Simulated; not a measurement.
# AlFH4S: the cost of one run

All numbers below are computed with an electronic-structure code (RKS PBE/def2-SVP).

## (1) The starting structure

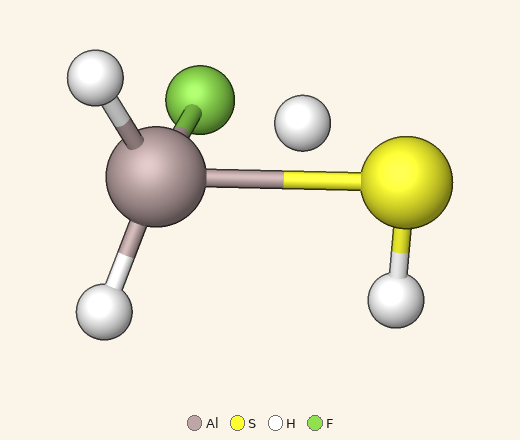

The starting structure, seen from a chosen angle (aluminium light grey, sulfur yellow, hydrogen white, fluorine green).

Structure file:

```xyz
7

Al   -0.4814   -0.8486    0.0643
S    -0.2094    1.6739   -0.6591
H    -1.0505   -1.8289   -0.9658
H    -0.8306   -0.9118    1.5544
H     1.1303    0.5039   -0.4558
F     1.5974   -0.5718   -0.1783
H    -0.1557    1.9833    0.6402
```

## (2) Pulling towards end A

Springs on the bonds that form and break draw the guess towards this end; the thresholds are loose.

File input.yaml:

```yaml
crystal:
  periodic: [false, false, false]
  atoms:
    - { symbol: Al, position_ang: [-0.4814, -0.8486, 0.0643] }
    - { symbol: S, position_ang: [-0.2094, 1.6739, -0.6591] }
    - { symbol: H, position_ang: [-1.0505, -1.8289, -0.9658] }
    - { symbol: H, position_ang: [-0.8306, -0.9118, 1.5544] }
    - { symbol: H, position_ang: [1.1303, 0.5039, -0.4558] }
    - { symbol: F, position_ang: [1.5974, -0.5718, -0.1783] }
    - { symbol: H, position_ang: [-0.1557, 1.9833, 0.6402] }
basis:
  gaussian: { orbitals: def2-SVP }
hamiltonian:
  xc: pbe
relax:
  f_tol: 0.15
  max_steps: 25
  restrain:
    - { distance: [0, 5], at: 3.08, k: 30.0 }
    - { distance: [4, 1], at: 2.66, k: 30.0 }
    - { distance: [0, 1], at: 2.26, k: 30.0 }
    - { distance: [4, 5], at: 0.88, k: 30.0 }
```

Started as:

```bash
$ dft run input.yaml --threads 1 --pin off --max-ram 2048MiB --backend cpu --events-out ev --progress --plain --runs-dir out
```

**Question.** How long does this run take on 1 thread of Arm Neoverse V2, shared host, and how much memory does it need?

About 15 s, with a peak of 0.13 GiB.
